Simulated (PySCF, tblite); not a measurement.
**C6H9BCl2O: geometry, infrared bands and NMR shifts**

Wanted: the infrared bands and NMR shifts of C6H9BCl2O (`C=C(CCB(Cl)Cl)C(C)=O`), by calculation.

The runs use tblite 0.8.0 and PySCF 2.14.0, with density-fitted response routines of our own; the level of theory stands in each step. All values are computed, except where a source is named. Atoms are numbered from 0 throughout.

## 1. The starting structure

19 atoms, charge 0, multiplicity 1; geometry from: force field or distance geometry start.

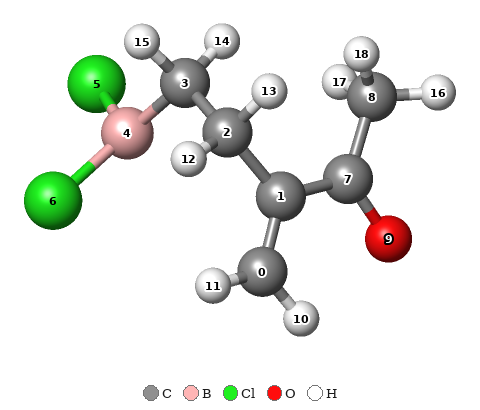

As it starts; carbon grey, boron pink, chlorine green, oxygen red, hydrogen white, atoms numbered.

## 2. Geometry optimisation with GFN2-xTB

Job settings and geometry (Å):

```
{"job": {"kind": "relax", "xc": "GFN2-xTB", "basis": "xTB"}, "charge": 0, "multiplicity": 1}
C     -0.137800     1.462200    -1.614500
C     -0.457100     0.735200    -0.548300
C      0.385600     0.952400     0.673300
C      1.112400    -0.234500     1.150400
B      2.126900    -0.832100     0.081500
Cl     2.685300    -2.566100     0.358000
Cl     3.352300     0.330900    -0.677400
C     -1.543500    -0.221100    -0.597300
C     -1.954300    -1.085200     0.542300
O     -2.180200    -0.315700    -1.700800
H     -0.749800     1.307700    -2.508800
H      0.660100     2.180500    -1.593900
H      1.005500     1.863500     0.535200
H     -0.349600     1.234700     1.479900
H      0.505900    -1.036600     1.591500
H      1.789700     0.099900     2.007100
H     -3.044200    -1.322100     0.510400
H     -1.386900    -2.029500     0.490300
H     -1.829900    -0.514900     1.493400
```

On the command line:

```console
OMP_NUM_THREADS=1 python probes_run.py task.json out
```

The driver reads the jobs from task.json and runs them one after another.

Log:

```text
step      E/eV     max force
  0    -865.98020    4.714
  1    -866.41509    4.333
  2    -866.64264    1.374
  3    -866.76449    0.898
  4    -866.82793    0.758
  5    -866.85191    0.475
  6    -866.87947    0.360
  7    -866.88837    0.370
  8    -866.89777    0.358
  9    -866.90497    0.301
 10    -866.91307    0.238
 11    -866.91841    0.203
 12    -866.92255    0.174
 13    -866.92565    0.122
 14    -866.92788    0.110
 15    -866.92949    0.112
 16    -866.93087    0.108
 17    -866.93227    0.097
 18    -866.93374    0.104
 19    -866.93510    0.083
 20    -866.93623    0.074
 21    -866.93722    0.071
 22    -866.93828    0.091
 23    -866.93955    0.108
 24    -866.94102    0.087
 25    -866.94255    0.095
 26    -866.94400    0.079
 27    -866.94529    0.090
 28    -866.94643    0.085
 29    -866.94744    0.079
 30    -866.94836    0.070
 31    -866.94918    0.070
 32    -866.94986    0.058
 33    -866.95042    0.053
 34    -866.95095    0.059
 35    -866.95146    0.054
 36    -866.95192    0.054
 37    -866.95227    0.042
 38    -866.95257    0.044
 39    -866.95294    0.044
 40    -866.95346    0.066
 41    -866.95409    0.069
 42    -866.95469    0.065
 43    -866.95516    0.052
 44    -866.95555    0.045
 45    -866.95591    0.048
 46    -866.95623    0.039
 47    -866.95652    0.045
 48    -866.95682    0.044
 49    -866.95717    0.043
 50    -866.95749    0.041
 51    -866.95775    0.031
 52    -866.95796    0.035
 53    -866.95821    0.040
 54    -866.95849    0.044
 55    -866.95874    0.038
 56    -866.95894    0.038
 57    -866.95913    0.042
 58    -866.95938    0.043
 59    -866.95964    0.040
 60    -866.95985    0.027
 61    -866.95999    0.028
 62    -866.96012    0.030
 63    -866.96028    0.041
 64    -866.96046    0.036
 65    -866.96059    0.026
 66    -866.96070    0.024
 67    -866.96083    0.026
 68    -866.96102    0.039
 69    -866.96127    0.048
 70    -866.96157    0.051
 71    -866.96192    0.043
 72    -866.96236    0.040
 73    -866.96304    0.065
 74    -866.96237    0.196
 75    -866.96433    0.078
 76    -866.96509    0.073
 77    -866.95827    0.448
 78    -866.96608    0.052
 79    -866.96666    0.051
 80    -866.96083    0.486
 81    -866.96794    0.049
 82    -866.96866    0.051
 83    -866.96475    0.458
 84    -866.97024    0.062
 85    -866.97110    0.080
 86    -866.97019    0.376
 87    -866.97364    0.094
 88    -866.97471    0.093
 89    -866.97723    0.234
 90    -866.97914    0.100
 91    -866.98041    0.077
 92    -866.98284    0.108
 93    -866.98451    0.087
 94    -866.98644    0.120
 95    -866.98783    0.113
 96    -866.98933    0.096
 97    -866.98934    0.280
 98    -866.99124    0.050
 99    -866.99155    0.058
100    -866.99209    0.076
101    -866.99239    0.064
102    -866.99272    0.051
103    -866.99298    0.032
104    -866.99326    0.033
105    -866.99354    0.031
106    -866.99382    0.034
107    -866.99405    0.044
108    -866.99425    0.044
109    -866.99444    0.044
110    -866.99462    0.028
111    -866.99476    0.025
112    -866.99486    0.019
113    -866.99495    0.033
114    -866.99505    0.033
115    -866.99520    0.027
116    -866.99530    0.018
117    -866.99536    0.019
118    -866.99541    0.017
119    -866.99544    0.012
120    -866.99547    0.013
121    -866.99549    0.014
122    -866.99551    0.013
123    -866.99555    0.011
124    -866.99559    0.014
125    -866.99566    0.017
126    -866.99575    0.019
127    -866.99588    0.022
128    -866.99603    0.029
129    -866.99617    0.030
130    -866.99631    0.025
131    -866.99644    0.024
132    -866.99657    0.024
133    -866.99669    0.023
134    -866.99679    0.022
135    -866.99689    0.022
136    -866.99701    0.029
137    -866.99718    0.032
138    -866.99742    0.048
139    -866.99767    0.036
140    -866.99790    0.044
141    -866.99810    0.043
142    -866.99837    0.038
143    -866.99871    0.040
144    -866.99911    0.040
145    -866.99934    0.079
146    -866.99968    0.035
147    -866.99988    0.033
148    -867.00023    0.035
149    -867.00041    0.026
150    -867.00071    0.028
151    -867.00084    0.023
152    -867.00095    0.024
153    -867.00107    0.025
154    -867.00124    0.026
155    -867.00138    0.022
156    -867.00153    0.017
157    -867.00164    0.016
158    -867.00170    0.014
159    -867.00174    0.020
160    -867.00177    0.012
161    -867.00179    0.010
```

Along the way: (not every step is listed)

| step | energy from step 0 (eV) | largest force (eV/Å) |
| --- | --- | --- |
| 0 | 0.0000 | 4.7136 |
| 1 | -0.4349 | 4.3326 |
| 2 | -0.6624 | 1.3743 |
| 3 | -0.7843 | 0.8984 |
| 4 | -0.8477 | 0.7584 |
| 5 | -0.8717 | 0.4748 |
| 6 | -0.8993 | 0.3599 |
| 7 | -0.9082 | 0.3696 |
| 8 | -0.9176 | 0.3575 |
| 22 | -0.9581 | 0.0911 |
| 36 | -0.9717 | 0.0536 |
| 50 | -0.9773 | 0.0408 |
| 64 | -0.9803 | 0.0359 |
| 78 | -0.9859 | 0.0519 |
| 92 | -1.0026 | 0.1083 |
| 106 | -1.0136 | 0.0338 |
| 120 | -1.0153 | 0.0130 |
| 134 | -1.0166 | 0.0222 |
| 148 | -1.0200 | 0.0351 |
| 156 | -1.0213 | 0.0173 |
| 157 | -1.0214 | 0.0162 |
| 158 | -1.0215 | 0.0145 |
| 159 | -1.0215 | 0.0201 |
| 160 | -1.0216 | 0.0122 |
| 161 | -1.0216 | 0.0104 |

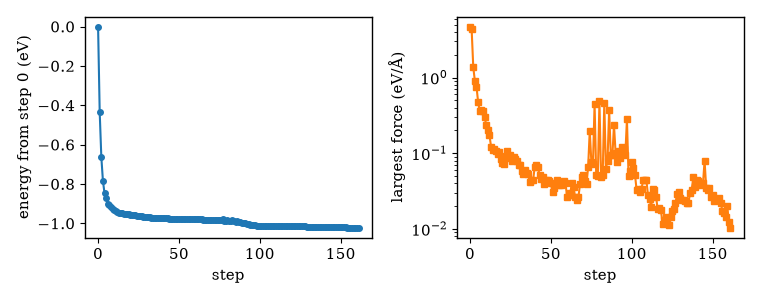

Energy and largest force along the relaxation.

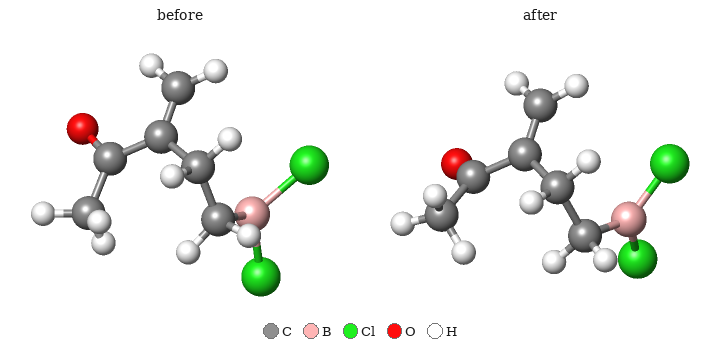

Before and after, at one scale.

Close pairs (by a distance rule), those that changed most:

| bond | before (Å) | after (Å) | change (Å) |
| --- | --- | --- | --- |
| B4–Cl6 | 1.852 | 1.714 | -0.138 |
| B4–Cl5 | 1.843 | 1.718 | -0.125 |
| C2–C3 | 1.471 | 1.543 | +0.071 |
| C7–O9 | 1.278 | 1.209 | -0.069 |
| C3–H15 | 1.142 | 1.095 | -0.047 |
| C1–C7 | 1.448 | 1.493 | +0.044 |
| C2–H13 | 1.127 | 1.090 | -0.037 |
| C8–H16 | 1.116 | 1.087 | -0.029 |

The next job starts from the end point, and lists it.

## 3. Vibrational analysis with GFN2-xTB

Job settings and geometry (Å):

```
{"job": {"kind": "ir", "xc": "GFN2-xTB", "basis": "xTB"}, "charge": 0, "multiplicity": 1}
C     -0.102528     1.306865    -1.580509
C     -0.388626     0.598926    -0.491360
C      0.348462     0.781178     0.805961
C      1.274627    -0.421790     1.080110
B      2.450511    -0.615098     0.022606
Cl     3.003201    -2.190414    -0.380786
Cl     3.233241     0.730987    -0.693493
C     -1.477357    -0.417523    -0.588188
C     -2.260763    -0.693091     0.672837
O     -1.741971    -0.961798    -1.634533
H     -0.633122     1.132296    -2.501490
H      0.650655     2.076017    -1.586534
H      0.951174     1.688164     0.748854
H     -0.353779     0.890157     1.633067
H      0.677127    -1.332977     1.149033
H      1.720527    -0.278795     2.070393
H     -3.099848    -1.343237     0.438541
H     -1.632770    -1.180972     1.414333
H     -2.628566     0.240356     1.093469
```

Log:

```text
mode    cm-1     km/mol
  1      16.9      0.46
  2      24.3      2.03
  3      51.9      4.37
  4      79.7      0.85
  5     128.6      1.33
  6     160.6      0.42
  7     192.9      1.05
  8     241.2      5.39
  9     263.6      2.94
 10     296.5      1.13
 11     356.1      1.93
 12     386.7      1.42
 13     419.8      2.75
 14     454.4      2.00
 15     523.7      1.54
 16     549.3      8.17
 17     630.6      6.09
 18     700.6      3.48
 19     724.2     18.98
 20     751.9     77.00
 21     831.7     36.89
 22     917.4     64.75
 23     926.8     14.88
 24     938.3     16.76
 25     982.8     20.69
 26     994.6     17.38
 27    1008.5     30.72
 28    1062.4     36.23
 29    1104.8      0.71
 30    1142.4    104.99
 31    1162.7     21.54
 32    1282.5     55.23
 33    1306.4     16.36
 34    1314.0      2.35
 35    1365.6     28.60
 36    1393.2      6.92
 37    1447.8     12.25
 38    1455.2     13.58
 39    1463.7      9.93
 40    1482.7      3.86
 41    1668.3     53.76
 42    1740.7    206.64
 43    2936.8     11.82
 44    2983.9     24.34
 45    2990.7     15.58
 46    3003.6     30.77
 47    3028.4      9.95
 48    3034.2      6.16
 49    3056.0     12.19
 50    3105.8      7.42
 51    3137.1     19.05
```

Which atoms move in the most intense modes:

| cm⁻¹ | km/mol | atoms |
| --- | --- | --- |
| 752 | 77.0 | B4 53 % |
| 832 | 36.9 | C3 20 %, B4 18 %, H15 17 %, H14 10 % |
| 917 | 64.8 | B4 22 %, C2 18 %, H13 14 %, H11 12 % |
| 1062 | 36.2 | C3 27 %, C2 24 %, H15 17 %, H12 11 % |
| 1142 | 105.0 | C7 36 %, H16 13 %, H15 12 % |
| 1282 | 55.2 | C1 39 %, C7 15 %, H12 13 % |
| 1668 | 53.8 | C1 50 %, C0 38 % |
| 1741 | 206.6 | C7 58 %, O9 35 % |

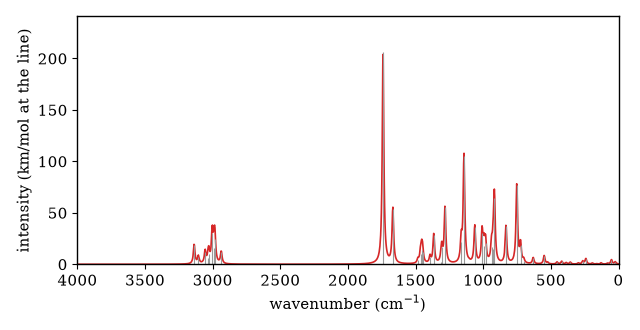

The infrared spectrum from these modes, unscaled. Lines are broadened to a width of 14 cm⁻¹ (Lorentzian).

## 4. Shielding tensors: PBE0/pcSseg-1

Settings changed since step 3:

```diff
@@ -1,2 +1,2 @@
-{"job": {"kind": "ir", "xc": "GFN2-xTB", "basis": "xTB"}, "charge": 0, "multiplicity": 1}
+{"job": {"kind": "nmr", "xc": "PBE0", "basis": "pcSseg-1"}, "charge": 0, "multiplicity": 1}
 C     -0.102528     1.306865    -1.580509
```

With the program's defaults for keys left out, this is: GIAO PBE0/pcSseg-1 NMR shielding, non-relativistic, gas phase.

Log:

```text
coarse grid: 17520 points
cycle   1  E = -1253.6022714850  dE =  1.403e+00  |g| = 8.389e-01  |ddm| = 3.990e+00
cycle   2  E = -1253.2225336829  dE =  3.797e-01  |g| = 1.636e+00  |ddm| = 2.843e+00
cycle   3  E = -1253.7421570421  dE = -5.196e-01  |g| = 2.117e-01  |ddm| = 2.246e+00
cycle   4  E = -1253.7522139998  dE = -1.006e-02  |g| = 5.907e-02  |ddm| = 2.339e-01
cycle   5  E = -1253.7529377913  dE = -7.238e-04  |g| = 1.898e-02  |ddm| = 6.534e-02
cycle   6  E = -1253.7530158941  dE = -7.810e-05  |g| = 6.552e-03  |ddm| = 1.941e-02
cycle   7  E = -1253.7530254769  dE = -9.583e-06  |g| = 2.200e-03  |ddm| = 6.540e-03
final grid: 161504 points
cycle   8  E = -1253.8202309102  dE = -5.873e-05  |g| = 1.435e-02  |ddm| = 4.397e-02
cycle   9  E = -1253.8201395633  dE =  9.135e-05  |g| = 2.603e-02  |ddm| = 3.447e-02
cycle  10  E = -1253.8202708109  dE = -1.312e-04  |g| = 3.324e-03  |ddm| = 2.492e-02
cycle  11  E = -1253.8202729249  dE = -2.114e-06  |g| = 5.690e-04  |ddm| = 2.922e-03
cycle  12  E = -1253.8202729868  dE = -6.192e-08  |g| = 2.561e-04  |ddm| = 6.747e-04
cycle  13  E = -1253.8202730027  dE = -1.588e-08  |g| = 6.207e-05  |ddm| = 2.807e-04
cycle  14  E = -1253.8202730036  dE = -8.667e-10  |g| = 1.868e-05  |ddm| = 7.614e-05
converged SCF energy = -1253.8202730036

GIAO shielding tensors (ppm)
atom      isotropic    diamagn.    paramagn.     s11        s22        s33       span
  0 C       53.105     252.961    -199.855    -47.972     48.395    158.893    206.865
  1 C       30.973     266.675    -235.702    -84.384     34.402    142.901    227.286
  2 C      153.378     247.362     -93.984    146.680    148.652    164.802     18.122
  3 C      154.304     252.763     -98.459    137.405    154.722    170.786     33.381
  4 B       36.996     189.512    -152.516     -7.708     32.071     86.624     94.332
  5 Cl     643.715    1146.881    -503.166    339.953    717.884    873.309    533.356
  6 Cl     676.322    1148.181    -471.859    370.927    704.962    953.077    582.149
  7 C      -16.888     246.938    -263.827   -104.344    -46.539    100.217    204.561
  8 C      156.662     253.442     -96.780    138.453    143.601    187.931     49.478
  9 O     -338.696     400.230    -738.926   -935.985   -413.672    333.568   1269.552
 10 H       25.496      31.881      -6.385     23.121     24.514     28.852      5.731
 11 H       26.060      32.351      -6.291     22.099     26.015     30.065      7.966
 12 H       28.816      32.662      -3.846     25.936     28.234     32.280      6.344
 13 H       29.070      32.238      -3.168     25.834     26.729     34.648      8.813
 14 H       30.035      32.841      -2.806     25.037     32.145     32.923      7.885
 15 H       30.238      29.530       0.708     26.246     28.389     36.079      9.834
 16 H       29.558      28.593       0.965     26.189     27.491     34.994      8.805
 17 H       29.386      31.569      -2.183     25.336     31.050     31.773      6.437
 18 H       29.413      30.079      -0.666     25.696     29.516     33.026      7.330
```

Wall time 72 s (1 thread of Arm Neoverse V1, shared host); peak memory 1.1 GiB.

The references, computed at this level on geometries of the same kind, shield at (ppm): ¹H TMS 31.72, ¹³C TMS 186.9, ¹⁷O H2O 336.1, ¹¹B BF3·OEt2 100.1, ³⁵Cl HCl 950. Their shielding less the atom's gives the shift. The references are single molecules in the gas phase, so shifts against H2O, NH3, PH3, H3PO4 or CFCl3 are not on the usual liquid scales and can be off by tens of ppm. Atoms listed in one row are averaged.

| atoms | environment | σ (ppm) | δ (ppm) | δ scaled to CDCl3 |
| --- | --- | --- | --- | --- |
| C7 | ketone carbonyl carbon | -16.9 | 203.8 | 197.0 |
| C1 | α carbon of a C=C–C=O unit | 31.0 | 156.0 | 150.3 |
| C0 | β carbon of a C=C–C=O unit | 53.1 | 133.8 | 128.7 |
| C2 | allylic sp3 CH2 | 153.4 | 33.5 | 30.8 |
| C3 | sp3 CH2 bonded to B | 154.3 | 32.6 | 29.9 |
| C8 | methyl carbon α to a carbonyl | 156.7 | 30.3 | 27.6 |
| H10 | hydrogen on a β carbon of a C=C–C=O unit | 25.50 | 6.22 | 5.97 |
| H11 | hydrogen on a β carbon of a C=C–C=O unit | 26.06 | 5.66 | 5.44 |
| H12, H13 | hydrogen on an allylic sp3 CH2 | 28.94 | 2.77 | 2.72 |
| H16, H17, H18 | hydrogen on a methyl carbon α to a carbonyl | 29.45 | 2.26 | 2.24 |
| H14, H15 | hydrogen on an sp3 CH2 bonded to B | 30.14 | 1.58 | 1.60 |
| B4 | boron bonded to C, 2 Cl | 37.0 | 63.1 | – |
| Cl5, Cl6 | chlorine bonded to B | 660 | 290 | – |
| O9 | ketone oxygen | -338.7 | 674.8 | – |

The scaled column applies a straight-line fit of computed shieldings to shifts measured in CDCl3, with any fitted terms for Cl, Br or S neighbours (root-mean-square error 0.16 ppm for H, 1.9 ppm for C).

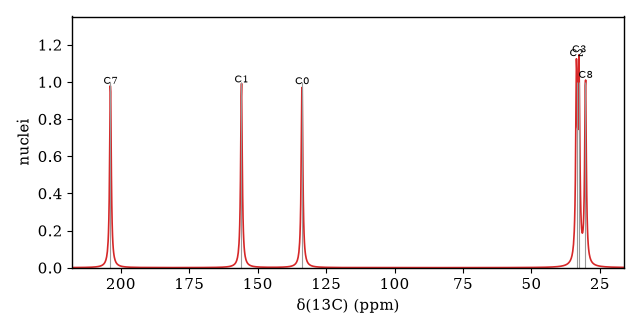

¹³C lines at the computed shifts, without couplings. Lines are broadened to a width of 0.69 ppm (Lorentzian).

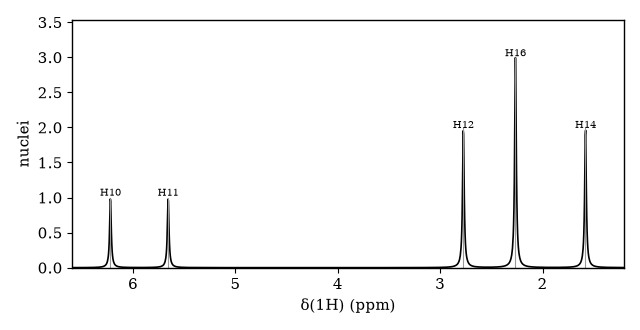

¹H lines at the computed shifts, without couplings. Lines are broadened to a width of 0.02 ppm (Lorentzian).

The run also stored atomic charges by several schemes (e):

| atoms | Mulliken | IAO | Hirshfeld | ESP fit |
| --- | --- | --- | --- | --- |
| C0 | 0.02 | -0.27 | -0.08 | -0.42 |
| C1 | -0.49 | -0.06 | -0.01 | -0.16 |
| C2 | -0.10 | -0.25 | -0.07 | -0.05 |
| C3 | -0.43 | -0.41 | -0.15 | -0.10 |
| B4 | 0.47 | 0.15 | 0.17 | 0.21 |
| Cl5, Cl6 | -0.17 | -0.03 | -0.04 | -0.10 |
| C7 | 0.25 | 0.38 | 0.16 | 0.78 |
| C8 | -0.27 | -0.48 | -0.12 | -0.70 |
| O9 | -0.35 | -0.41 | -0.23 | -0.52 |

IAO charges:

C0 -0.27; C1 -0.06; C2 -0.25; C3 -0.41; B4 0.15; Cl5 -0.03; Cl6 -0.03; C7 0.38; C8 -0.48; O9 -0.41; H10 0.17; H11 0.15; H12 0.14; H13 0.14; H14 0.15; H15 0.17; H16 0.17; H17 0.16; H18 0.16

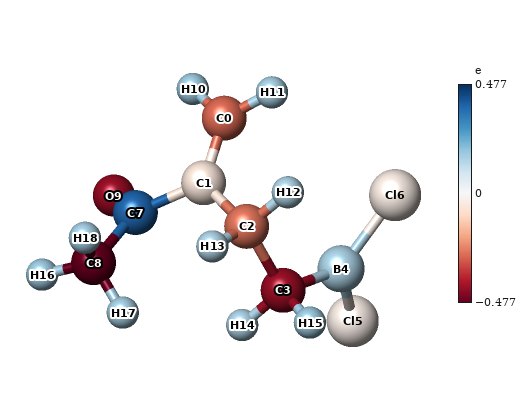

IAO charges, as colours on the atoms.

Mayer bond orders: C0–C1 1.97, C1–C2 1.03, C2–C3 1.04, C3–B4 1.00, B4–Cl5 1.19, B4–Cl6 1.18, C1–C7 0.92, C7–C8 1.02, C7–O9 2.02.

## 5. Results

| quantity | value |
| --- | --- |
| strongest single infrared mode (GFN2-xTB) | 1741 cm⁻¹, 207 km/mol |
| zero-point energy (GFN2-xTB) | 87.5 kcal/mol |
| ¹³C shifts against TMS (PBE0/pcSseg-1) | 203.8, 156.0, 133.8, 33.5, 32.6, 30.3 ppm |
| ¹H shifts against TMS (PBE0/pcSseg-1, means over atoms taken as alike) | 6.22, 5.66, 2.77, 2.26, 1.58 ppm |
| ¹¹B shifts against BF3·OEt2 (PBE0/pcSseg-1) | 63.1 ppm |
| ³⁵Cl shifts against HCl (PBE0/pcSseg-1, means over atoms taken as alike) | 290 ppm |
| ¹⁷O shifts against H2O (PBE0/pcSseg-1) | 674.8 ppm |

In words: Relaxing lowered the energy by 1.022 eV in 161 steps; the close pair that moved most is B4–Cl6, from 1.852 to 1.714 Å. All 51 modes are real, so the xTB geometry is a minimum. The strongest single mode, at 1741 cm⁻¹, moves mainly C7 and O9. Unscaled tight-binding wavenumbers are off by several per cent, some by more. Its intensities can rank the bands wrongly. C7 (ketone carbonyl carbon) lies farthest downfield among carbon, at 203.8 ppm; the double bond to the heteroatom, with no lone-pair donor beside it, deshields it most. At PBE0/pcSseg-1: The largest span, 1270 ppm, is at O9, where the paramagnetic term is -739 ppm.
